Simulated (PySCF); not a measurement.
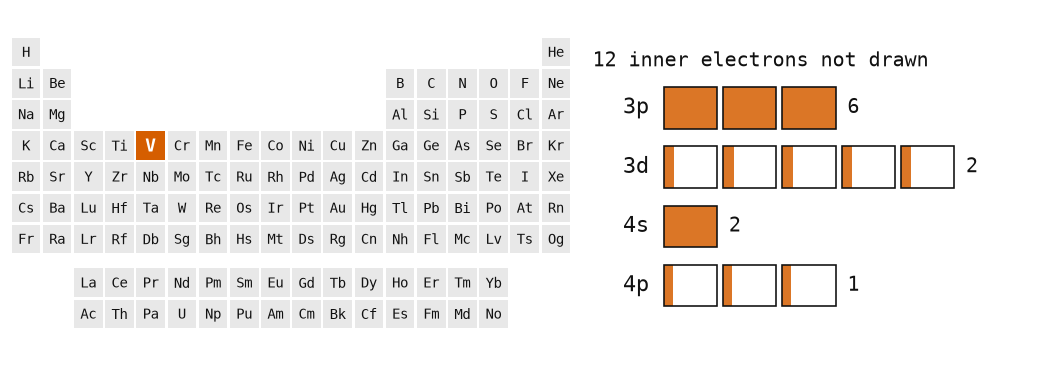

Figure 1. Left, the place of vanadium in the periodic table; right, the outer shells of the nominal configuration: a box for each of the 2l + 1 orbitals, shaded by the share of the shell that is filled, with the electron count at the right.

Atomic calculation for V

V, configuration 1s2 2s2 2p6 3s2 3p6 3d2 4s2 4p1, multiplicity 4. Level asked for: unrestricted r2SCAN0, aug-cc-pVTZ plus 1 even-tempered diffuse shell per l, non-relativistic, point nucleus (PySCF).

## The input
```python
from pyscf import gto, scf, dft, mp, cc
import basis_set_exchange as bse
mol = gto.M(atom="V 0 0 0", charge=0, spin=3, symmetry="D2h",
            basis=gto.basis.parse(bse.get_basis("aug-cc-pVTZ", elements=["V"], fmt="nwchem", augment_diffuse=1)))
mf = dft.UKS(mol, xc="HYB_MGGA_XC_R2SCAN0")
mf.irrep_nelec = {'Ag': (5, 4), 'B1g': (1, 0), 'B1u': (2, 2), 'B2u': (3, 2), 'B3u': (2, 2)}
mf.kernel()
```

The script is an equivalent of what the driver set up; the driver started from orbitals of its own, so the log can be shorter than this script's would be, and it computed the properties (radii, ⟨L²⟩, response) afterwards. It held the occupations shell by shell, which the script's counts by irreducible representation don't always enforce.

Hardware: 1 CPU thread, shared host.

## Log (extracts)
```
damping factor = 0
level_shift factor = 0
DIIS = <class 'pyscf.scf.diis.CDIIS'>
diis_start_cycle = 1
diis_space = 10
diis_damp = 0
SCF conv_tol = 1e-09
SCF conv_tol_grad = None
number electrons alpha = 13  beta = 10
XC functionals = HYB_MGGA_XC_R2SCAN0
    M. Bursch, H. Neugebauer, S. Ehlert, and S. Grimme.,  J. Chem. Phys. 156, 134105 (2022)
cycle= 1 E= -943.646329777008  delta_E= -0.0307  |g|= 0.12  |ddm|= 2.01
cycle= 2 E= -943.67718870001  delta_E= -0.0309  |g|= 0.0687  |ddm|= 1.29
cycle= 3 E= -943.637942722384  delta_E= 0.0392  |g|= 0.174  |ddm|= 1.61
cycle= 4 E= -943.644956851714  delta_E= -0.00701  |g|= 0.108  |ddm|= 0.895
cycle= 5 E= -943.66327602622  delta_E= -0.0183  |g|= 0.147  |ddm|= 0.907
cycle= 6 E= -943.662360779016  delta_E= 0.000915  |g|= 0.15  |ddm|= 0.0406
cycle= 7 E= -943.673584490471  delta_E= -0.0112  |g|=  0.1  |ddm|= 1.13
cycle= 8 E= -943.673216523822  delta_E= 0.000368  |g|= 0.0998  |ddm|= 0.0156
cycle= 9 E= -943.672398048661  delta_E= 0.000818  |g|= 0.156  |ddm|= 1.81
cycle= 10 E= -943.674583500032  delta_E= -0.00219  |g|= 0.209  |ddm|= 2.14
[... 90 cycles left out ...]
cycle= 51 E= -943.66900172018  delta_E= 0.0372  |g|= 0.0946  |ddm|= 1.42
cycle= 52 E= -943.706183505182  delta_E= -0.0372  |g|= 0.0864  |ddm|=  1.4
cycle= 53 E= -943.661665252803  delta_E= 0.0445  |g|= 0.136  |ddm|=  1.4
cycle= 54 E= -943.672588606018  delta_E= -0.0109  |g|= 0.0805  |ddm|= 0.187
cycle= 55 E= -943.694155602265  delta_E= -0.0216  |g|= 0.153  |ddm|= 1.37
cycle= 56 E= -943.703875748841  delta_E= -0.00972  |g|= 0.109  |ddm|= 0.168
cycle= 57 E= -943.67137321258  delta_E= 0.0325  |g|= 0.119  |ddm|= 1.36
cycle= 58 E= -943.707326022357  delta_E= -0.036  |g|= 0.102  |ddm|= 1.38
cycle= 59 E= -943.671809524068  delta_E= 0.0355  |g|= 0.104  |ddm|= 1.38
cycle= 60 E= -943.6
```

## What the run reported

```
      quantity                      value
       outcome              not converged
  total energy        −943.666420 hartree
kinetic energy         943.526550 hartree
          ⟨S²⟩                      4.172
          ⟨L²⟩                      15.55
SCF iterations                        170
      CPU time  2.4 min (integrals apart)
```

## What went wrong

The run did not meet its convergence test in 170 iterations, so its last values are not results. This is not the ground configuration of the species. ⟨L²⟩ departs from that of the intended term, so the determinant mixes terms. To bear in mind: populations left the configuration by 0.31 electrons.
